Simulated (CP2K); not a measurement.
# PM3 run of SiH4O4 (orthosilicic acid)

What is the vertical ionisation energy of SiH4O4 (orthosilicic acid) at PM3? 

Program for the calculation: CP2K 2026.2.

4 further runs of the same task are left out: 4 set aside as unsound or not needed.

## Step 1: The system as given

SiH4O4: 9 atoms, total charge 0, spin state singlet. As SMILES, `O[Si](O)(O)O`. The shape is that of a PBE0-D4/def2-TZVP optimisation. This is one conformer, not always the lowest.

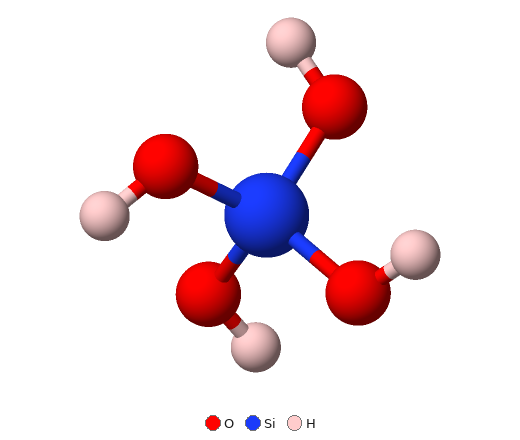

The structure, seen from a chosen angle (oxygen red, silicon blue, hydrogen pink).

## Step 2: A single-point energy at PM3

molecule.inp reads:

```
&FORCE_EVAL
   METHOD QUICKSTEP
   &DFT
      # Quickstep
      &QS
         METHOD PM3
         EPS_DEFAULT 1.0E-10
         &SE
            &COULOMB
               CUTOFF [angstrom] 50
               RC_RANGE [angstrom] 0
            &END COULOMB
            &EXCHANGE
               CUTOFF [angstrom] 50
               RC_RANGE [angstrom] 0
            &END EXCHANGE
         &END SE
      &END QS
      &POISSON
         PERIODIC NONE
         POISSON_SOLVER ANALYTIC
      &END POISSON
      &SCF
         SCF_GUESS ATOMIC
         EPS_SCF 1.0E-06
         MAX_SCF 30
         &OT
            MINIMIZER DIIS
            PRECONDITIONER FULL_SINGLE_INVERSE
         &END OT
         &OUTER_SCF
            EPS_SCF 1.0E-06
            MAX_SCF 10
         &END OUTER_SCF
      &END SCF
      &PRINT
         &MOMENTS
            PERIODIC F
            REFERENCE COM
            MAX_MOMENT 1
         &END MOMENTS
         &MO_CUBES
            NLUMO 1
            NHOMO -1
            WRITE_CUBE F
         &END MO_CUBES
         &HIRSHFELD OFF
         &END HIRSHFELD
      &END PRINT
   &END DFT
   # structure
   &SUBSYS
      # vacuum box
      &CELL
         ABC 11.2 11.4 11.6
         PERIODIC NONE
      &END CELL
      &COORD
         UNIT bohr
         O     -1.8312391     1.4670889    -1.9984988
         Si     0.0000189     0.0000567    -0.0000756
         O      2.8867645     0.8195364    -0.7032616
         O     -0.0815228    -3.0788930    -0.1131946
         O     -0.9739648     0.7924944     2.8146715
         H     -1.2084043     1.6435893    -3.6893690
         H      4.2070595    -0.2554343    -0.0872864
         H     -1.4513853    -3.8855226     0.7533960
         H     -1.5472889     2.4971219     3.0236374
      &END COORD
      &TOPOLOGY
         &CENTER_COORDINATES
         &END CENTER_COORDINATES
      &END TOPOLOGY
   &END SUBSYS
&END FORCE_EVAL

&GLOBAL
   PROJECT molecule
   RUN_TYPE ENERGY
   PRINT_LEVEL MEDIUM
&END GLOBAL
```

Run with:

```
$ OMP_NUM_THREADS=1 cp2k.psmp -i molecule.inp > molecule.out 2>&1
```

Standard output:

```text
CP2K| version string:                                       CP2K version 2026.2
[...]
 GLOBAL| Method name                                                        CP2K
[...]
 GLOBAL| Run type                                                         ENERGY
[...]
                             - Atoms:                                          9
[...]
                             - Spherical basis functions:                     24
[...]
 Number of electrons:                                                         32
[...]
     1 OT DIIS     0.80E-01    0.0     0.32785473       -42.9592153264 -4.30E+01
[...]
    11 OT DIIS     0.80E-01    0.0     0.00000069       -48.3275568522 -4.69E-10
  *** SCF run converged in    11 steps ***
  Core-core repulsion energy [eV]:                           2385.98967976336735
  Core Hamiltonian energy [eV]:                             -2198.63671354997723
  Two-electron integral energy [eV]:                        -3004.82533313779277
  Electronic energy [eV]:                                   -3701.04938011887316
  Total energy [eV]:                                        -1315.05970035550604
  Atomic reference energy [eV]:                              1301.51887432546073
  Heat of formation [kcal/mol]:                              -312.25889108949542
[...]
 SE_DIPOLE| Moment [Debye]          0.00003415       0.00027961      -0.00046013
 SE_DIPOLE| Derivative [a.u.]       0.00000000       0.00000000       0.00000000
 *** WARNING in qs_scf_post_se.F:140 :: Printing of MO cube files not ***
 *** implemented for Semi-Empirical method.                           ***
 ENERGY| Total FORCE_EVAL ( QS ) energy [hartree]            -48.327556852227353
[...]
```

Run time: 0.56 s. Hardware: 1 thread of Arm Neoverse V1, shared host.

## Step 3: The doublet cation

mol.inp reads:

```
&GLOBAL
   PROJECT_NAME mol
   RUN_TYPE ENERGY
   PRINT_LEVEL MEDIUM
&END GLOBAL

&FORCE_EVAL
   METHOD QS
   &DFT
      CHARGE 1
      MULTIPLICITY 2
      LSD T
      &QS
         METHOD PM3
         EPS_DEFAULT 1.0E-10
         &SE
            &COULOMB
               CUTOFF [angstrom] 50
               RC_RANGE [angstrom] 0
            &END COULOMB
            &EXCHANGE
               CUTOFF [angstrom] 50
               RC_RANGE [angstrom] 0
            &END EXCHANGE
         &END SE
      &END QS
      ! isolated system
      &POISSON
         PERIODIC NONE
         POISSON_SOLVER ANALYTIC
      &END POISSON
      ! self-consistent field
      &SCF
         SCF_GUESS ATOMIC
         EPS_SCF 1.0E-06
         MAX_SCF 30
         &OT
            MINIMIZER DIIS
            PRECONDITIONER FULL_SINGLE_INVERSE
         &END OT
         &OUTER_SCF
            EPS_SCF 1.0E-06
            MAX_SCF 10
         &END OUTER_SCF
      &END SCF
      &PRINT
         &MOMENTS
            PERIODIC F
            REFERENCE COM
            MAX_MOMENT 1
         &END MOMENTS
         &MO_CUBES
            NLUMO 1
            NHOMO -1
            WRITE_CUBE F
         &END MO_CUBES
         &HIRSHFELD OFF
         &END HIRSHFELD
      &END PRINT
   &END DFT
   ! atoms, cell and kinds
   &SUBSYS
      ! box in angstrom
      &CELL
         ABC 11.2 11.4 11.6
         PERIODIC NONE
      &END CELL
      &COORD
         UNIT bohr
         O     -1.8312391     1.4670889    -1.9984988
         Si     0.0000189     0.0000567    -0.0000756
         O      2.8867645     0.8195364    -0.7032616
         O     -0.0815228    -3.0788930    -0.1131946
         O     -0.9739648     0.7924944     2.8146715
         H     -1.2084043     1.6435893    -3.6893690
         H      4.2070595    -0.2554343    -0.0872864
         H     -1.4513853    -3.8855226     0.7533960
         H     -1.5472889     2.4971219     3.0236374
      &END COORD
      &TOPOLOGY
         &CENTER_COORDINATES
         &END CENTER_COORDINATES
      &END TOPOLOGY
   &END SUBSYS
&END FORCE_EVAL
```

Run with:

```
$ OMP_NUM_THREADS=1 cp2k.psmp mol.inp > mol.out
```

Standard output:

```text
CP2K| version string:                                       CP2K version 2026.2
[...]
 GLOBAL| Method name                                                        CP2K
[...]
 GLOBAL| Run type                                                         ENERGY
[...]
                             - Atoms:                                          9
[...]
                             - Spherical basis functions:                     24
[...]
 Number of electrons:                                                         16
[...]
     1 OT DIIS     0.80E-01    0.0     0.17007232       -42.6300388124 -4.26E+01
[...]
    23 OT DIIS     0.80E-01    0.0     0.00000079       -47.9534929944 -2.16E-09
  *** SCF run converged in    23 steps ***
  Core-core repulsion energy [eV]:                           2385.98967976336735
  Core Hamiltonian energy [eV]:                             -2147.39467498752083
  Two-electron integral energy [eV]:                        -3086.95181981963196
  Electronic energy [eV]:                                   -3690.87058489733681
  Total energy [eV]:                                        -1304.88090513396924
  Atomic reference energy [eV]:                              1301.51887432546073
  Heat of formation [kcal/mol]:                               -77.53027841463825
[...]
 SE_DIPOLE| Moment [Debye]         -4.22300949      -1.26563833       0.53821795
 SE_DIPOLE| Derivative [a.u.]       0.00000000       0.00000000       0.00000000
 *** WARNING in qs_scf_post_se.F:140 :: Printing of MO cube files not ***
 *** implemented for Semi-Empirical method.                           ***
 ENERGY| Total FORCE_EVAL ( QS ) energy [hartree]            -47.953492994424536
[...]
```

Run time: 1.5 s. Hardware: 1 thread of Arm Neoverse V1, shared host.

## Step 4: What came out

Level: PM3.

| quantity | value |
| --- | --- |
| singlet SiH4O4: total energy | -48.32756 Eh |
| singlet SiH4O4: dipole moment | 0.00 D |
| singlet SiH4O4: heat of formation | -312.3 kcal/mol |
| doublet cation: total energy | -47.95349 Eh |
| doublet cation: heat of formation | -77.5 kcal/mol |
| vertical ionisation energy (to the doublet cation) | 10.179 eV |

In words: The vertical ionisation energy comes to 10.18 eV (235 kcal/mol).
